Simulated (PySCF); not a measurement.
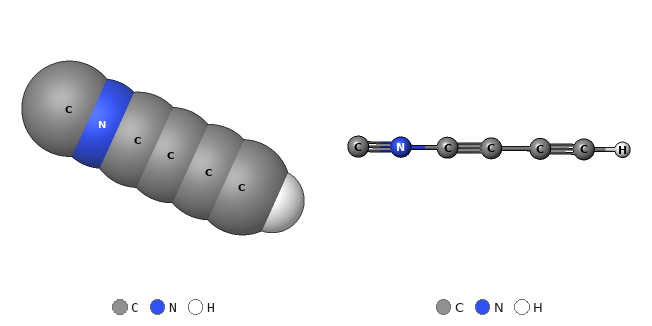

Both panels show the same species.

> Count the atoms of each element.

C₅HN, 7 atoms: 5 carbon, 1 hydrogen and 1 nitrogen.

> Does it have rings?

It has no ring.

More results for the same structure follow; atom numbers are the same in all pictures, views and colours differ. The geometry was computed by an optimisation with PBE0-D3(BJ)/def2-SVP. No frequency run is at hand to confirm it as a minimum.

## Symmetry

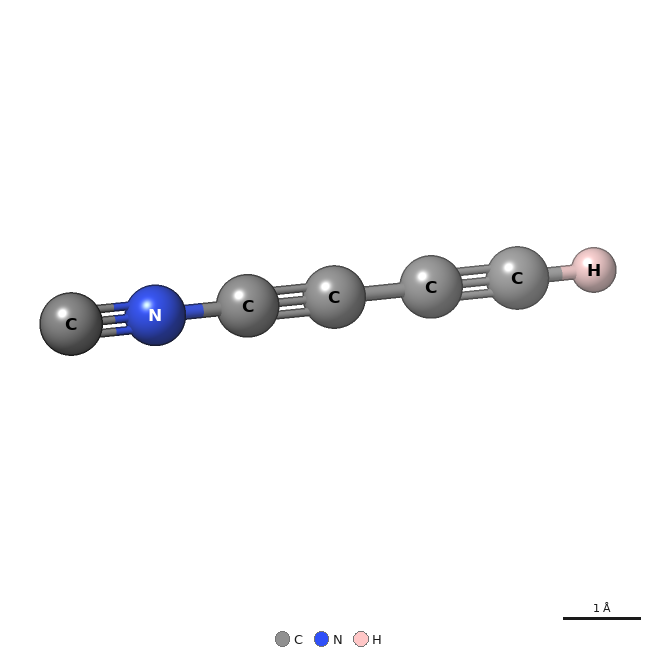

Distant atoms are faded towards the background colour. No frequency run is at hand to confirm it as a minimum. Masses are those of the most abundant isotopes; constants are for the rigid equilibrium geometry.

> What kind of rotor is it, and what are its rotational constants in GHz?

A linear rotor (C∞v) with B = 1.39 GHz.

## Polarisability

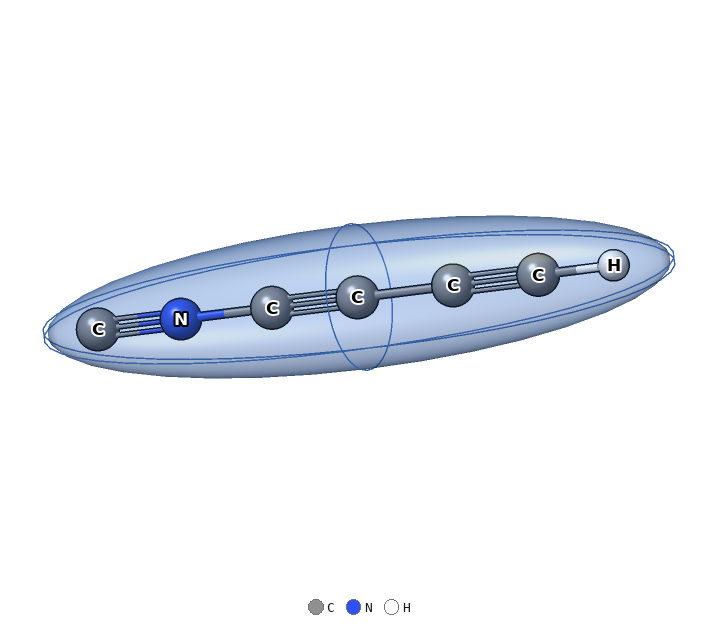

The ellipsoid shows the static dipole polarisability: its half-axes are proportional to the principal values. No frequency run is at hand to confirm it as a minimum. Computed with PBE0/def2-SVPD in tetrahydrofuran (IEF-PCM) (PySCF 2.14.0).

> Give the principal values, the mean and the anisotropy.

Principal values 45.0, 45.0, 215.6 bohr³; mean 101.9 bohr³ (15.09 Å³); anisotropy 170.6 bohr³, so the longest axis is 4.79 times the shortest.

## Charges

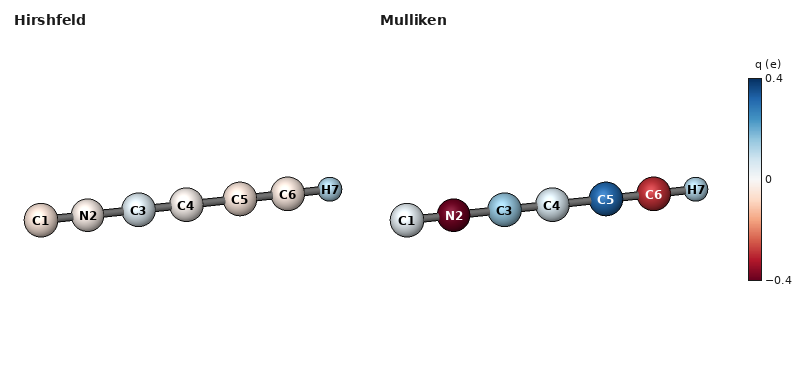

Atomic charges of one calculation by 2 schemes, on one colour scale. No frequency run is at hand to confirm it as a minimum. Level of theory: PBE0/pcSseg-1 in dichloromethane (IEF-PCM) (PySCF 2.14.0).

> Which scheme gives the most polar picture (largest mean size of the charges)?

The Mulliken charges are the largest in size here.

> On which atom do the schemes disagree most?

On N2 (from −0.39 to −0.03 e); C5 (from −0.04 to 0.31 e).

List the charges (e), one line for each set of equivalent atoms.

| atom | Hirshfeld | Mulliken |
| --- | --- | --- |
| C1 | −0.05 | 0.04 |
| N2 | −0.03 | −0.39 |
| C3 | 0.05 | 0.15 |
| C4 | −0.02 | 0.06 |
| C5 | −0.04 | 0.31 |
| C6 | −0.04 | −0.29 |
| H7 | 0.13 | 0.12 |

## NMR shielding

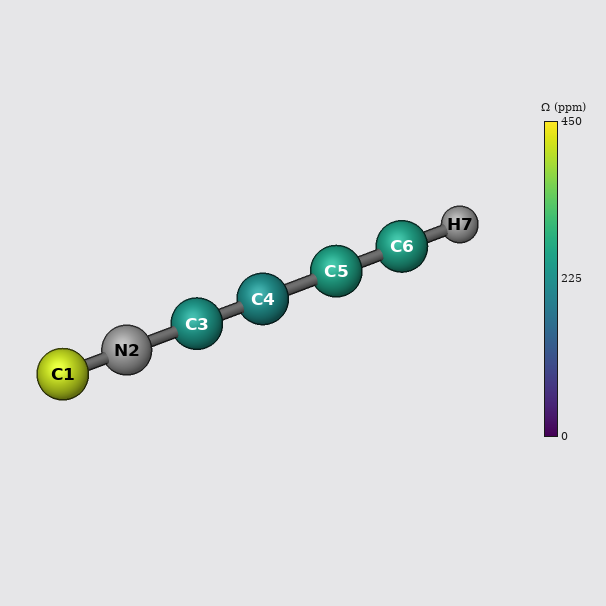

The C atoms are coloured by the span of their shielding tensor. No frequency run is at hand to confirm it as a minimum. Properties computed with GIAO PBE0/pcSseg-1 NMR shielding, non-relativistic, IEF-PCM dichloromethane (PySCF 2.14.0). Principal shieldings σ11 ≤ σ22 ≤ σ33, span Ω = σ33 − σ11, skew κ = 3(σiso − σ22)/Ω.

> Which C atom has the most anisotropic shielding?

C1, with a span of 412 ppm.

Give the shielding tensors of the C atoms.

```csv
atom,σ11,σ22,σ33,σiso,Ω,κ
C1,−136.4,−136.4,275.8,1.0,412.2,1.00
C3,47.3,47.3,289.4,128.0,242.1,1.00
C4,65.1,65.1,288.6,139.6,223.5,1.00
C5,27.4,27.4,287.8,114.2,260.4,1.00
C6,21.1,21.1,280.2,107.5,259.0,1.00
```

Shieldings and span in ppm.

## Quadrupole coupling

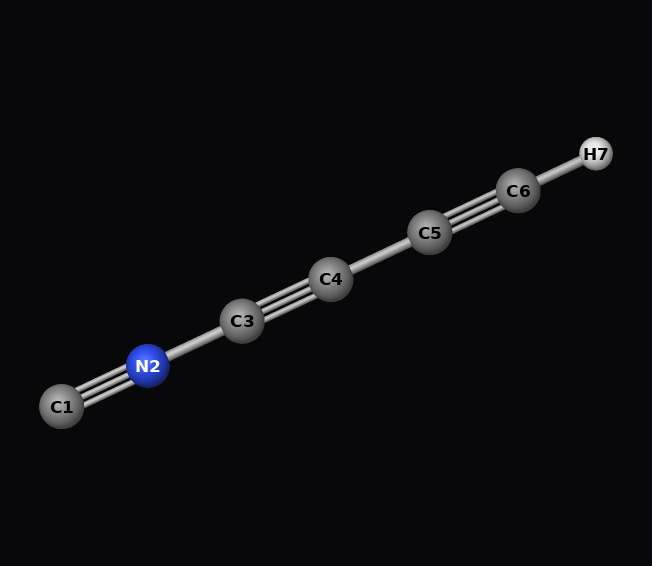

No frequency run is at hand to confirm it as a minimum. Electric field gradients from the ground-state density, PBE0/pcSseg-1 in dichloromethane (IEF-PCM) (PySCF 2.14.0), non-relativistic apart from any core potentials.

Give the largest field-gradient component, the quadrupole coupling constant and the asymmetry for 14N at N2 (Q = 20.44 mb), 2H at H7 (Q = 2.86 mb).

```tsv
atom	V_zz (a.u.)	e²qQ/h (MHz)	η
N2	0.232	1.11	0.00
H7	0.332	0.223	0.00
```

Mulliken values depend strongly on the basis set and can even reverse the polarity of a bond.

Wall time of the runs with 7 atoms in the input: TDDFT PBE0/def2-SVPD, 11 s; PBE0/pcSseg-1 NMR shielding, 17 s; PBE0-D3(BJ)/def2-SVP geometry optimisation, 22 s. They ran on one thread (processor not recorded). The times give a sense of scale, and aren't a controlled comparison.
